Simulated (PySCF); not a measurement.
Run report: CH₃BSe, geometry relaxation (part 1 of 2)

- system: CH₃BSe, SMILES B1C[Se]1
- method: HF/SBKJC, RHF, core potentials sbkjc (PySCF 2.14.0)

The geometry: force field. Figures and captions count atoms from 1; the log counts them from 0 in places.

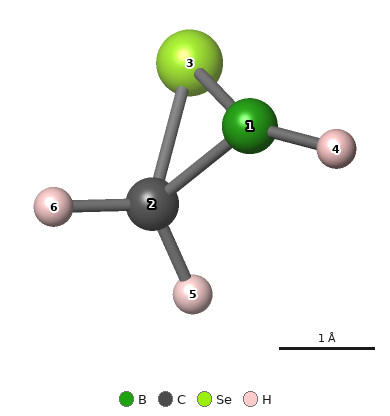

Fig. 1: The starting structure (ball-and-stick view, seen at a tilt; atoms are numbered from 1 in the order of the input). Bond lengths as drawn: B–C 1.56 Å, B–H 1.16 Å, B–Se 2.04 Å, C–H 1.12 Å and C–Se 1.82 Å.

Key numbers:

| quantity | value |
| --- | --- |
| outcome | converged |
| total energy | −18.992233 hartree |
| basis functions | 30 |
| HOMO | −9.25 eV |
| LUMO | 1.85 eV |
| dipole moment | 2.42 D |
| hardware | 1 thread of AMD EPYC (Zen 3), 189 GiB of memory available, shared host |
| wall time | 14 s |
| peak memory | 0.14 GiB |

Input (input.py):
```python
# B1C[Se]1
from pyscf import gto, scf
from pyscf.geomopt.geometric_solver import kernel as optimise

mol = gto.M(
    atom='input.xyz',
    max_memory=1860,
    basis='sbkjc',
    ecp={'B': 'sbkjc', 'C': 'sbkjc', 'Se': 'sbkjc'},
    verbose=3,
)

myscf = scf.RHF(mol)
myscf = myscf.density_fit()
converged, mol_eq = optimise(myscf, maxsteps=100)
print('converged:', converged)
print(mol_eq.tostring())

myscf.reset(mol_eq)
mol = mol_eq
myscf.kernel()
etot = myscf.e_tot
print('Final energy', etot)
```

File input.xyz:
```
6
CH3BSe
B     -0.697700    -0.663900    -0.179400
C      0.308100     0.471300     0.193400
Se     1.141400    -1.100900     0.587300
H     -1.467200    -0.860900    -1.030600
H      0.732800     1.003300    -0.699500
H      0.024700     1.087100     1.082700
```

Command:
```bash
OMP_NUM_THREADS=1 python input.py
```

The program's output:
```
#|     Arguments passed to driver run_optimizer():      |#
customengine              <pyscf.geomopt.geometric_solver.PySCFEngine object>
maxiter                   100
----------------------------------------------------------
Custom engine selected.
Bonds will be generated from interatomic distances less than 1.20 times sum of covalent radii
18 internal coordinates being used (instead of 18 Cartesians)
Internal coordinate system (atoms numbered from 1):
Distance 1-2
Distance 1-3
Distance 1-4
Distance 2-3
Distance 2-5
Distance 2-6
Angle 2-1-4
Angle 3-1-4
Angle 1-2-3
Angle 1-2-5
Angle 1-2-6
Angle 3-2-5
Angle 3-2-6
Angle 5-2-6
Angle 1-3-2
Out-of-Plane 1-2-3-4
Dihedral 3-1-2-5
Dihedral 3-1-2-6
Dihedral 4-1-2-3
Dihedral 4-1-2-5
Dihedral 4-1-2-6
Dihedral 4-1-3-2
Dihedral 5-2-3-1
Dihedral 6-2-3-1
Translation-X 1-6
Translation-Y 1-6
Translation-Z 1-6
Rotation-A 1-6
Rotation-B 1-6
Rotation-C 1-6
<class 'geometric.internal.Distance'> : 6
<class 'geometric.internal.Angle'> : 9
<class 'geometric.internal.OutOfPlane'> : 1
<class 'geometric.internal.Dihedral'> : 8
<class 'geometric.internal.TranslationX'> : 1
<class 'geometric.internal.TranslationY'> : 1
<class 'geometric.internal.TranslationZ'> : 1
<class 'geometric.internal.RotationA'> : 1
<class 'geometric.internal.RotationB'> : 1
<class 'geometric.internal.RotationC'> : 1
> ===== Optimization Info: ====
> Job type: Energy minimization
> Maximum number of optimization cycles: 100
> Initial / maximum trust radius (Angstrom): 0.100 / 0.300
> Convergence Criteria:
> Will converge when all 5 criteria are reached:
>  |Delta-E| < 1.00e-06
>  RMS-Grad  < 3.00e-04
>  Max-Grad  < 4.50e-04
>  RMS-Disp  < 1.20e-03
>  Max-Disp  < 1.80e-03
> === End Optimization Info ===

Geometry optimization cycle 1
Cartesian coordinates (Angstrom)
 Atom        New coordinates             dX        dY        dZ
   B  -0.697700  -0.663900  -0.179400    0.000000  0.000000  0.000000
   C   0.308100   0.471300   0.193400    0.000000  0.000000  0.000000
  Se   1.141400  -1.100900   0.587300    0.000000  0.000000  0.000000
   H  -1.467200  -0.860900  -1.030600    0.000000  0.000000  0.000000
   H   0.732800   1.003300  -0.699500    0.000000  0.000000  0.000000
   H   0.024700   1.087100   1.082700    0.000000 -0.000000  0.000000

WARN: Mole.unit (angstrom) is changed to Bohr

WARN: Even tempered Gaussians are generated as DF auxbasis for  Se B C H

converged SCF energy = -18.9530908182824
--------------- DFRHF_Scanner gradients ---------------
         x                y                z
0 B    -0.0495264131    -0.0102905973     0.0083547410
1 C     0.0522503422    -0.0960808463     0.0182774957
2 Se    -0.0178415901     0.0905309704    -0.0170231949
3 H     0.0152264781     0.0125600771    -0.0064692685
4 H     0.0128404516     0.0003993154    -0.0282007446
5 H    -0.0129492687     0.0028810807     0.0250609713
----------------------------------------------
cycle 1: E = -18.9530908183  dE = -18.9531  norm(grad) = 0.161009
Step    0 : Gradient = 6.573e-02/1.109e-01 (rms/max) Energy = -18.9530908183
Hessian Eigenvalues: 3.62625e-02 5.00000e-02 5.00000e-02 ... 2.74109e-01 3.12822e-01 3.17466e-01

Geometry optimization cycle 2
Cartesian coordinates (Angstrom)
 Atom        New coordinates             dX        dY        dZ
   B  -0.631957  -0.648323  -0.203207    0.065743  0.015577 -0.023807
   C   0.296686   0.535855   0.176049   -0.011414  0.064555 -0.017351
  Se   1.084370  -1.268730   0.586262   -0.057030 -0.167830 -0.001038
   H  -1.458353  -0.934038  -0.992578    0.008847 -0.073138  0.038022
   H   0.701348   1.106899  -0.645267   -0.031452  0.103599  0.054233
   H   0.050005   1.144337   1.032641    0.025305  0.057237 -0.050059

WARN: Even tempered Gaussians are generated as DF auxbasis for  Se B C H

converged SCF energy = -18.9840425865313
--------------- DFRHF_Scanner gradients ---------------
         x                y                z
0 B    -0.0213659986    -0.0054550234     0.0129826904
1 C     0.0262118044    -0.0133865435     0.0025240910
2 Se     0.0025472026     0.0110563992    -0.0020006815
3 H     0.0066226288     0.0063482228    -0.0092205193
4 H    -0.0082411969     0.0007226362    -0.0005777798
5 H    -0.0057744402     0.0007143087    -0.0037078009
----------------------------------------------
cycle 2: E = -18.9840425865  dE = -0.0309518  norm(grad) = 0.0441104
Step    1 : Displace = 1.073e-01/1.773e-01 (rms/max) Trust = 1.000e-01 (=) Grad = 1.801e-02/2.954e-02 (rms/max) E (change) = -18.9840425865 (-3.095e-02) Quality = 0.989
Hessian Eigenvalues: 3.49097e-02 5.00000e-02 5.00000e-02 ... 2.74336e-01 3.15208e-01 3.27145e-01

Geometry optimization cycle 3
Cartesian coordinates (Angstrom)
 Atom        New coordinates             dX        dY        dZ
   B  -0.623636  -0.611132  -0.259408    0.008322  0.037191 -0.056201
   C   0.265007   0.583188   0.153945   -0.031679  0.047333 -0.022104
  Se   1.015743  -1.291561   0.555170   -0.068628 -0.022831 -0.031092
   H  -1.474411  -1.055627  -0.944909   -0.016058 -0.121589  0.047668
   H   0.773219   1.160476  -0.604278    0.071870  0.053577  0.040989
   H   0.086179   1.150656   1.053380    0.036173  0.006319  0.020739

WARN: Even tempered Gaussians are generated as DF auxbasis for  Se B C H

converged SCF energy = -18.9897342147172
--------------- DFRHF_Scanner gradients ---------------
         x                y                z
0 B    -0.0042586820     0.0020320433     0.0103784428
1 C     0.0092280968    -0.0086572905     0.0000378340
2 Se    -0.0068460349     0.0062215084    -0.0040976244
3 H     0.0041859639    -0.0032830217    -0.0056792272
4 H    -0.0035841272     0.0026185966     0.0008500852
5 H     0.0012747835     0.0010681639    -0.0014895104
----------------------------------------------
cycle 3: E = -18.9897342147  dE = -0.00569163  norm(grad) = 0.0218727
Step    2 : Displace = 8.496e-02/1.344e-01 (rms/max) Trust = 1.414e-01 (+) Grad = 8.930e-03/1.265e-02 (rms/max) E (change) = -18.9897342147 (-5.692e-03) Quality = 1.193
Hessian Eigenvalues: 2.53166e-02 5.00000e-02 5.00000e-02 ... 2.74769e-01 3.15227e-01 3.26964e-01

Geometry optimization cycle 4
Cartesian coordinates (Angstrom)
 Atom        New coordinates             dX        dY        dZ
   B  -0.618933  -0.606817  -0.278684    0.004703  0.004315 -0.019276
   C   0.251593   0.594222   0.142129   -0.013414  0.011035 -0.011816
  Se   1.024770  -1.293448   0.555201    0.009027 -0.001887  0.000031
   H  -1.490798  -1.062937  -0.923557   -0.016387 -0.007310  0.021352
   H   0.802064   1.161849  -0.595832    0.028845  0.001372  0.008446
   H   0.073404   1.143131   1.054643   -0.012774 -0.007524  0.001263

WARN: Even tempered Gaussians are generated as DF auxbasis for  Se B C H

converged SCF energy = -18.9908500507397
--------------- DFRHF_Scanner gradients ---------------
         x                y                z
0 B    -0.0064926409     0.0033838421     0.0060769465
1 C     0.0028740920    -0.0054084689    -0.0018215236
2 Se    -0.0019250633     0.0026130511    -0.0013066279
3 H     0.0041493470    -0.0029234460    -0.0035469060
4 H    -0.0005667040     0.0021387832    -0.0000689456
5 H     0.0019609691     0.0001962386     0.0006670565
----------------------------------------------
cycle 4: E = -18.9908500507  dE = -0.00111584  norm(grad) = 0.0138267
Step    3 : Displace = 2.175e-02/2.986e-02 (rms/max) Trust = 2.000e-01 (+) Grad = 5.645e-03/9.515e-03 (rms/max) E (change) = -18.9908500507 (-1.116e-03) Quality = 1.470
Hessian Eigenvalues: 1.19601e-02 5.00000e-02 5.00000e-02 ... 2.76059e-01 3.15520e-01 3.32851e-01

Geometry optimization cycle 5
Cartesian coordinates (Angstrom)
 Atom        New coordinates             dX        dY        dZ
   B  -0.595747  -0.621625  -0.293471    0.023186 -0.014808 -0.014787
   C   0.238917   0.598686   0.128897   -0.012676  0.004464 -0.013232
  Se   1.054317  -1.294836   0.561357    0.029547 -0.001388  0.006156
   H  -1.517501  -1.029917  -0.896602   -0.026703  0.033020  0.026956
   H   0.827994   1.149475  -0.590229    0.025930 -0.012373  0.005603
   H   0.034121   1.134217   1.043948   -0.039283 -0.008914 -0.010695

WARN: Even tempered Gaussians are generated as DF auxbasis for  Se B C H

converged SCF energy = -18.9917371588497
--------------- DFRHF_Scanner gradients ---------------
         x                y                z
0 B    -0.0052966430     0.0017673863     0.0035645020
1 C    -0.0030033267    -0.0006323524    -0.0041971530
2 Se     0.0035331636    -0.0005103157     0.0014023085
3 H     0.0024174176     0.0006814682    -0.0021703615
4 H     0.0011996370    -0.0000831363    -0.0002742326
5 H     0.0011497515    -0.0012230500     0.0016749366
----------------------------------------------
cycle 5: E = -18.9917371588  dE = -0.000887108  norm(grad) = 0.0101879
Step    4 : Displace = 3.498e-02/4.981e-02 (rms/max) Trust = 2.828e-01 (+) Grad = 4.159e-03/6.624e-03 (rms/max) E (change) = -18.9917371588 (-8.871e-04) Quality = 1.207
Hessian Eigenvalues: 7.26719e-03 5.00000e-02 5.00000e-02 ... 2.79354e-01 3.15431e-01 3.32017e-01

Geometry optimization cycle 6
Cartesian coordinates (Angstrom)
 Atom        New coordinates             dX        dY        dZ
   B  -0.581091  -0.619777  -0.311219    0.014656  0.001848 -0.017748
   C   0.241480   0.606249   0.125218    0.002564  0.007563 -0.003679
  Se   1.050112  -1.304363   0.553632   -0.004205 -0.009527 -0.007725
   H  -1.528239  -1.035256  -0.870637   -0.010737 -0.005339  0.025965
   H   0.846493   1.153952  -0.580947    0.018499  0.004476  0.009282
   H   0.013344   1.135195   1.037854   -0.020777  0.000978 -0.006094

WARN: Even tempered Gaussians are generated as DF auxbasis for  Se B C H

converged SCF energy = -18.9920442365452
--------------- DFRHF_Scanner gradients ---------------
         x                y                z
0 B    -0.0017308481     0.0014475222     0.0018282428
1 C    -0.0023678685     0.0033169951    -0.0029925659
2 Se     0.0019354511    -0.0022709510     0.0010466748
3 H     0.0011539020    -0.0001360173    -0.0008655103
4 H     0.0005442152    -0.0008129051    -0.0002088192
5 H     0.0004651483    -0.0015446438     0.0011919778
----------------------------------------------
cycle 6: E = -18.9920442365  dE = -0.000307078  norm(grad) = 0.00714981
Step    5 : Displace = 2.046e-02/2.816e-02 (rms/max) Trust = 3.000e-01 (+) Grad = 2.919e-03/5.056e-03 (rms/max) E (change) = -18.9920442365 (-3.071e-04) Quality = 1.261
Hessian Eigenvalues: 5.68146e-03 5.00000e-02 5.00000e-02 ... 2.75710e-01 3.15581e-01 3.32261e-01

Geometry optimization cycle 7
Cartesian coordinates (Angstrom)
 Atom        New coordinates             dX        dY        dZ
   B  -0.571265  -0.627936  -0.319021    0.009825 -0.008159 -0.007802
   C   0.245733   0.602773   0.126476    0.004253 -0.003476  0.001259
  Se   1.054349  -1.305692   0.551674    0.004236 -0.001329 -0.001957
   H  -1.537998  -1.025968  -0.859417   -0.009760  0.009288  0.011220
   H   0.852886   1.153677  -0.575513    0.006394 -0.000275  0.005435
   H  -0.001604   1.139146   1.029700   -0.014949  0.003951 -0.008154

WARN: Even tempered Gaussians are generated as DF auxbasis for  Se B C H

converged SCF energy = -18.9921602768468
--------------- DFRHF_Scanner gradients ---------------
         x                y                z
0 B    -0.0001573979    -0.0009698117     0.0008048864
1 C    -0.0013274249     0.0037415168    -0.0012140574
2 Se     0.0012249804    -0.0021087893     0.0006770274
3 H     0.0000187474     0.0005807305    -0.0004726449
4 H     0.0001920454    -0.0004695066    -0.0002341807
5 H     0.0000490496    -0.0007741399     0.0004389692
----------------------------------------------
cycle 7: E = -18.9921602768  dE = -0.00011604  norm(grad) = 0.0051886
Step    6 : Displace = 1.264e-02/1.732e-02 (rms/max) Trust = 3.000e-01 (=) Grad = 2.118e-03/4.151e-03 (rms/max) E (change) = -18.9921602768 (-1.160e-04) Quality = 1.226
Hessian Eigenvalues: 5.67106e-03 3.83681e-02 5.00000e-02 ... 2.80398e-01 3.15594e-01 3.33762e-01

Geometry optimization cycle 8
Cartesian coordinates (Angstrom)
 Atom        New coordinates             dX        dY        dZ
   B  -0.571654  -0.622689  -0.326059   -0.000388  0.005247 -0.007038
   C   0.252686   0.600579   0.130393    0.006953 -0.002194  0.003917
  Se   1.047004  -1.306045   0.544685   -0.007344 -0.000353 -0.006989
   H  -1.539437  -1.037297  -0.853085   -0.001439 -0.011329  0.006333
   H   0.857042   1.157649  -0.569004    0.004156  0.003972  0.006509
   H  -0.003541   1.143802   1.026970   -0.001937  0.004657 -0.002730

WARN: Even tempered Gaussians are generated as DF auxbasis for  Se B C H

converged SCF energy = -18.9922059514498
```
